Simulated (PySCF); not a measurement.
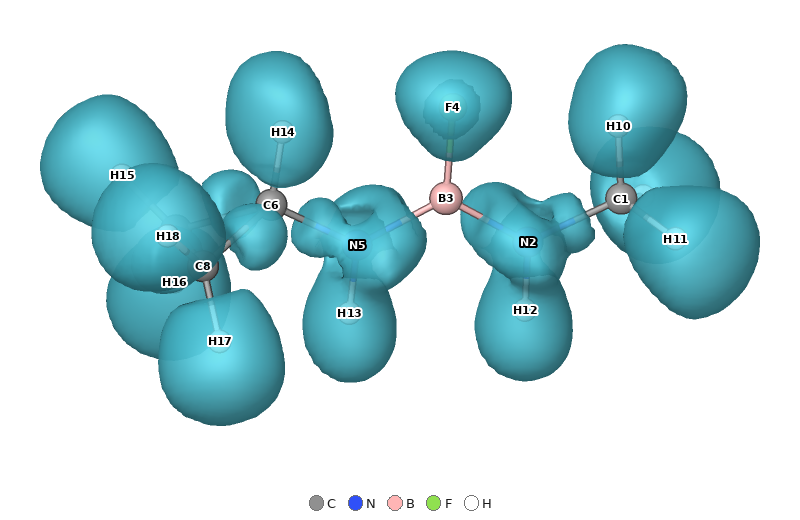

Figure 1: C$_{4}$H$_{10}$BFN$_{2}$. Isosurface of the electron localisation function at 0.75 (cyan), seen at an oblique angle. Only the valence region is drawn (cores and ρ < 0.01 e/Å³ removed).

Geometry: GFN2-xTB.

These are results of PySCF, CAM-B3LYP/def2-SVPD, SCF density, gas phase, not measurements.

Input file:

```
{"job": {"kind": "uv", "xc": "CAM-B3LYP", "basis": "def2-SVPD", "nstates": 8, "ntriplets": 3}, "charge": 0, "multiplicity": 1}
C      3.443639     0.131145     0.498801
N      2.160206     0.324893    -0.138270
B      0.918902    -0.105044     0.354190
F      0.887441    -0.765719     1.530125
N     -0.294695     0.119248    -0.319532
C     -1.587339    -0.288849     0.124151
C     -2.785319     0.575559    -0.137131
C     -2.622858    -0.730508    -0.867259
H      3.917868     1.090829     0.725318
H      3.292327    -0.411998     1.427986
H      4.116296    -0.446702    -0.142209
H      2.216648     0.821166    -1.012313
H     -0.309032     0.608235    -1.199842
H     -1.531180    -0.809617     1.070159
H     -3.547059     0.649946     0.622998
H     -2.641699     1.486870    -0.698384
H     -2.370028    -0.691989    -1.916411
H     -3.272878    -1.551147    -0.607348
```

Command:

```sh
OMP_NUM_THREADS=1 python probes_run.py task.json out
```

Question: Describe the localisation domains.

Answer: The ELF exceeds this value in three regions between bonded C–C atoms (shared pairs), eight regions around hydrogen nuclei, one region on F in which the atom's valence shell and bonds are merged and two joined regions spread over several atoms (H, N), in which their bonds and any lone pairs are merged. Profiles from the grid: B–F (1.35 Å): the ELF peaks at about 0.85 between the atoms, as expected for a polar covalent bond. B–N (1.40 Å): the ELF peaks at about 0.95 between the atoms, as expected for a short, strongly polar bond.

The TDDFT CAM-B3LYP/def2-SVPD run behind this (18 atoms in its input) took 1.8 min of wall time on one thread of Arm Neoverse N1, with a peak memory of 1 GiB. The host was shared, so the time is rough.
